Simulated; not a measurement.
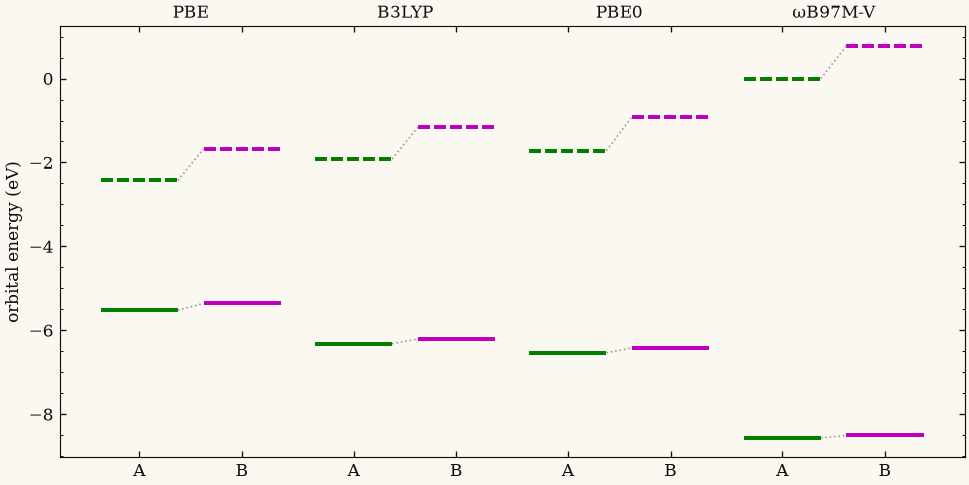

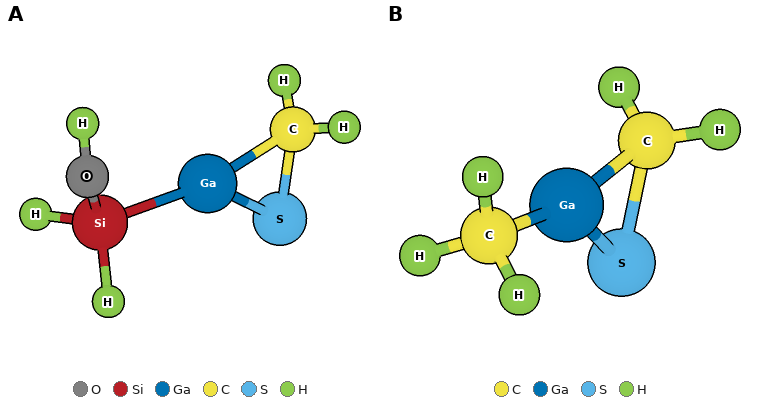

One change: A, CH₅GaOSSi (SMILES O[SiH2][Ga]1[CH2][S]1), becomes B, C₂H₅GaS (SMILES [CH3][Ga]1[CH2][S]1). SiH₃O (bound through Si) on Ga is replaced by CH₃. HOMO (solid) and LUMO (dashed) computed in def2-TZVPP at PBE0-D4/def2-TZVP geometries, both minima by their frequencies, gas phase. Empty levels above zero depend strongly on the basis.

What does the change do to HOMO and LUMO?

PBE: the HOMO rises by 0.16 eV, the LUMO rises by 0.75 eV, and the separation goes from 3.09 to 3.68 eV. B3LYP: the HOMO rises by 0.11 eV, the LUMO rises by 0.76 eV, and the separation goes from 4.40 to 5.05 eV. PBE0: the HOMO rises by 0.12 eV, the LUMO rises by 0.82 eV, and the separation goes from 4.81 to 5.52 eV. ωB97M-V: the HOMO rises by 0.06 eV, the LUMO rises by 0.78 eV, and the separation goes from 8.56 to 9.29 eV.

Do the functionals agree on the effect?

They agree on the direction for both levels; the HOMO shift lies between 0.06 and 0.16 eV and the LUMO shift between 0.75 and 0.82 eV, while the separations themselves differ by up to 5.6 eV between functionals.

Known limits of this run: one conformer of each flexible molecule.
